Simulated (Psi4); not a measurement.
# CH5Sb (SMILES [CH3][SbH2]) at TPSS/def2-TZVPD (core potential, sweep point 8)

What is the vertical ionisation energy of CH5Sb at TPSS/def2-TZVPD (core potential, sweep point 8)? 

Program for the calculation: Psi4 1.11.

3 further runs of the same task are left out: 3 that didn't finish.

## (1) Starting point

CH5Sb: 7 atoms, total charge 0, spin state singlet. As SMILES, `[CH3][SbH2]`. The shape is that of a PBE0-D4/def2-TZVP optimisation.

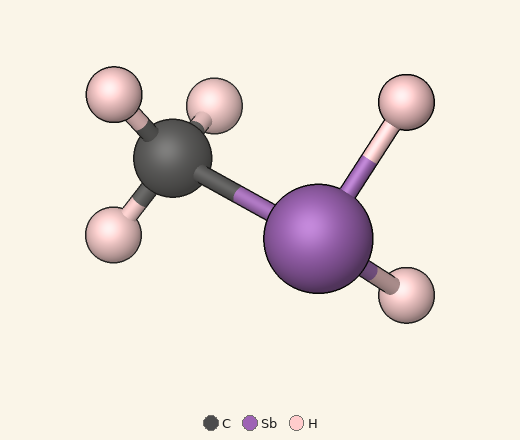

The structure, seen from a chosen angle (carbon dark grey, antimony purple, hydrogen pink).

## (2) A single-point energy at TPSS/def2-TZVPD (core potential, sweep point 8)

Contents of calc.dat:

```
memory 1600 MB

molecule m {
  C     -0.610500    -0.478700    -0.404800
  Sb     0.668300     0.179800     1.208900
  H     -0.439300    -1.541500    -0.574800
  H     -1.649200    -0.331800    -0.109300
  H     -0.405800     0.077200    -1.317100
  H      0.411600     1.843100     0.900200
  H      2.086100     0.183800     0.251100
  units angstrom
  symmetry c1
}

set basis def2-TZVPD
set reference rks
set puream true
set scf_type pk
set dft_radial_points 99
set dft_spherical_points 590

energy_value, wavefunction = energy('tpss', return_wfn=True)
```

Command:

```sh
$ psi4 -i calc.dat -o calc.out -n 1
```

calc.out:

```text
[...]
    !!!  WARNING: ECP capability is in beta. Please check occupations closely.  !!!
[...]
  Running in c1 symmetry.
[...]
  Nuclear repulsion =   74.458624455625852
[...]
  Multiplicity = 1
[...]
  Nalpha       = 17
  Nbeta        = 17
[...]
    Number of basis functions: 138
[...]
   @RKS iter   1:  -280.61651326878479   -9.87870e-01   8.52374e-03 ADIIS/DIIS
[...]
   @RKS iter   9:  -281.28302754823625   -1.70567e-07   8.78639e-07 DIIS
[...]
    Orbital Energies [Eh]
    ---------------------
    Doubly Occupied:
       1A     -9.988002     2A     -5.521137     3A     -3.781028
       4A     -3.780694     5A     -3.775555     6A     -1.201307
       7A     -1.200983     8A     -1.196804     9A     -1.196551
      10A     -1.194253    11A     -0.650275    12A     -0.505613
      13A     -0.376381    14A     -0.374967    15A     -0.299988
      16A     -0.285767    17A     -0.225647
[...]
  @RKS Final Energy:  -281.28302754823625
   => Energetics <=
    Nuclear Repulsion Energy =             74.4586244556258521
    One-Electron Energy =                -622.2643627225661476
    Two-Electron Energy =                 293.0895290800698376
    DFT Exchange-Correlation Energy =     -26.5668183613657192
    Empirical Dispersion Energy =           0.0000000000000000
    VV10 Nonlocal Energy =                  0.0000000000000000
    Total Energy =                       -281.2830275482362481
[...]
 Multipole Moments:
 ------------------------------------------------------------------------------------
     Multipole            Electronic (a.u.)      Nuclear  (a.u.)        Total (a.u.)
 ------------------------------------------------------------------------------------
 L = 1.  Multiply by 2.5417464519 to convert [e a0] to [Debye]
 Dipole X            :         11.8746547          -12.0929757           -0.2183210
 Dipole Y            :          4.5636791           -4.7347829           -0.1711038
 Dipole Z            :         18.9433289          -19.0693531           -0.1260242
 Magnitude           :                                                    0.3046681
[...]
```

Run time: 37 s. Hardware: 1 thread of Intel Xeon 6975P-C (Granite Rapids), shared host; peak memory 1.1 GiB.

## (3) The doublet cation at the same level

Contents of job.inp:

```
memory 1600 MB

molecule mol {
  1 2
  C     -0.610500    -0.478700    -0.404800
  Sb     0.668300     0.179800     1.208900
  H     -0.439300    -1.541500    -0.574800
  H     -1.649200    -0.331800    -0.109300
  H     -0.405800     0.077200    -1.317100
  H      0.411600     1.843100     0.900200
  H      2.086100     0.183800     0.251100
  symmetry c1
}

set globals {
  basis                def2-TZVPD
  reference            uks
  puream               true
  scf_type             pk
  dft_radial_points    99
  dft_spherical_points 590
  maxiter              150
}

e, wfn = energy("tpss", return_wfn=True)
print_variables()
```

Command:

```sh
$ psi4 job.inp job.out -n 1
```

job.out:

```text
[...]
    !!!  WARNING: ECP capability is in beta. Please check occupations closely.  !!!
[...]
  Running in c1 symmetry.
[...]
  Nuclear repulsion =   74.458624455625852
[...]
  Multiplicity = 2
[...]
  Nalpha       = 17
  Nbeta        = 16
[...]
    Number of basis functions: 138
[...]
   @UKS iter   1:  -280.45556341585581   -8.26920e-01   7.57865e-03 ADIIS/DIIS
[...]
   @UKS iter  11:  -280.94545016592480   -2.09208e-08   1.93938e-07 DIIS
[...]
   @S^2 Observed:                7.523516006E-01
[...]
    Orbital Energies [Eh]
    ---------------------
    Alpha Occupied:
       1A    -10.218682     2A     -5.803054     3A     -4.064657
       4A     -4.059422     5A     -4.058988     6A     -1.483091
       7A     -1.482132     8A     -1.481870     9A     -1.477082
      10A     -1.476315    11A     -0.878419    12A     -0.761395
      13A     -0.595482    14A     -0.590760    15A     -0.538520
      16A     -0.525653    17A     -0.496980
    Alpha Virtual:
      18A     -0.259671    19A     -0.253104    20A     -0.194631
      21A     -0.134843    22A     -0.133170    23A     -0.108757
      24A     -0.105095    25A     -0.096904    26A     -0.095824
[...]
  @UKS Final Energy:  -280.94545016592480
   => Energetics <=
    Nuclear Repulsion Energy =             74.4586244556258521
    One-Electron Energy =                -613.4844755382002859
    Two-Electron Energy =                 284.3705493844125840
    DFT Exchange-Correlation Energy =     -26.2901484677628900
    Empirical Dispersion Energy =           0.0000000000000000
    VV10 Nonlocal Energy =                  0.0000000000000000
    Total Energy =                       -280.9454501659247967
[...]
 Multipole Moments:
 ------------------------------------------------------------------------------------
     Multipole            Electronic (a.u.)      Nuclear  (a.u.)        Total (a.u.)
 ------------------------------------------------------------------------------------
 L = 1.  Multiply by 2.5417464519 to convert [e a0] to [Debye]
 Dipole X            :         11.7641534          -12.0929757           -0.3288223
 Dipole Y            :          4.5423439           -4.7347829           -0.1924391
 Dipole Z            :         18.7133748          -19.0693531           -0.3559783
 Magnitude           :                                                    0.5214187
[...]
```

Wall time 66 s (1 thread of Intel Xeon 6975P-C (Granite Rapids), shared host); peak memory 1.1 GiB.

## (4) What came out

At TPSS/def2-TZVPD (core potential, sweep point 8):

| quantity | value |
| --- | --- |
| singlet CH5Sb: total energy | -281.28303 Eh |
| singlet CH5Sb: dipole moment | 0.77 D |
| singlet CH5Sb: HOMO energy | -6.14 eV |
| singlet CH5Sb: LUMO energy | -0.97 eV |
| singlet CH5Sb: HOMO–LUMO gap | 5.17 eV |
| doublet cation: total energy | -280.94545 Eh |
| doublet cation: HOMO energy (highest over α and β) | -13.52 eV |
| doublet cation: LUMO energy (lowest over α and β) | -12.22 eV |
| doublet cation: ⟨S²⟩ | 0.752 |
| vertical ionisation energy (to the doublet cation) | 9.186 eV |

**Reading.** Removing an electron at fixed nuclei costs 9.19 eV (212 kcal/mol). −ε(HOMO) before ionisation, 6.14 eV, is 3.05 eV below this ionisation energy.
